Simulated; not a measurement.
## antimonene bilayer, AA: dipole of the cell against applied field, fitted and tested on a withheld row

System: antimonene bilayer, AA, 4 Sb in the cell. Cell as run: a = 4.081, b = 4.081, c = 24.273 Å, angles 90.0, 90.0, 120.0°, 4 atoms. From the study “Antimonene bilayer (AA) in a perpendicular field”.

Method: plane-wave DFT, PBE-D3(BJ), built-in PAW (set soft_1); response to a field along the normal, atoms held; PAW set soft_1. The program's warnings: xc potential rough in thin density. Semilocal functionals give gaps that are too small, and excitons are not included. The field series itself is without spin-orbit coupling.

Results; the value marked ? is withheld:

| applied field (V/Å) | dipole of the cell (e·Å) |
| --- | --- |
| -0.25 | -0.1781 |
| -0.03 | -0.0214 |
| 0 | 0.0000 |
| 0.03 | 0.0214 |
| 0.15 | ? |
| 0.25 | 0.1781 |

What dipole of the cell should the row at applied field = 0.15 V/Å hold? Fit a suitable law to the other rows.

**Law.** In a weak field the induced dipole is proportional to the field, so the points should lie on a straight line whose intercept is the permanent dipole. In symbols, p = c0 + c1 F, with dipole of the cell in e·Å.

**Fit.** Least squares on 5 rows: the means are 0 for F and 0 for the value; the sums about the means are Sxx = 0.1268 and Sxy = 0.090334. So c1 = Sxy/Sxx = 0.712413 and c0 = 0 − c1 × 0 = 0.

```
applied field (V/Å)  computed       fit  computed − fit
              -0.25   -0.1781  -0.17810         0.00000
              -0.03   -0.0214  -0.02137        -0.00003
                  0    0.0000   0.00000         0.00000
               0.03    0.0214   0.02137         0.00003
               0.25    0.1781   0.17810         0.00000
```

The slope, 0.712 e Å²/V, is the response of the cell; times 14.40 eV Å it is a polarisability volume α of 10.3 Å³. Over the cell's area of 14.42 Å², 4πα/A = 8.94 Å, which in a slab model is d (1 − 1/ε).

**Prediction.** At applied field = 0.15 V/Å the law predicts 0.10686 e·Å. The computed value is 0.1068 e·Å, within one unit of its last digit of the prediction. The row lies between fitted rows, so this is an interpolation. The miss is of the size of the rounding of the printed values.

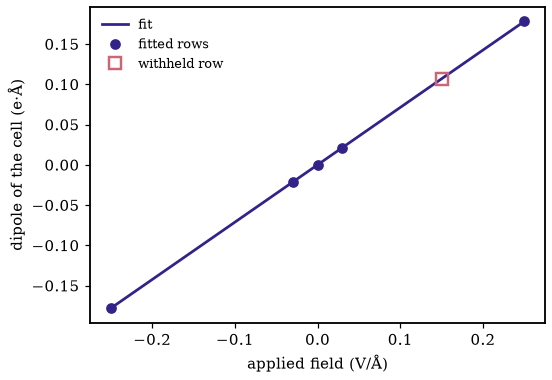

The rows, the fitted law and the withheld row.

Wall times in the study that this comes from, which may hold more runs than are used here (PBE-D3(BJ), Sb, 4 atoms, k-mesh 12×12×1, cutoff 420 eV), all on 4 threads of Intel Xeon Platinum 8259CL at 2.50GHz (Skylake/Cascade Lake), shared host:

| run | runs | wall time |
| --- | --- | --- |
| SCF, bands and DOS | 2 | 26 to 29 s each |
| SCF and bands | 4 | 14 to 15 s each |

[Logs are printed without paths, hosts, clocks, repeated set-up lines and the standing remarks that a program may print on its own settings, such as how far it seeks lower states.]

[Hosts, paths, dates, database ids (printed as entryN), source tags and the programs' standing remarks are cut or masked in the printed files.]

[Maps of the electrostatic potential energy from the program leave out the sawtooth potential of an applied field or a dipole correction, so their vacuum need not be flat; planar profiles and work functions include it.]
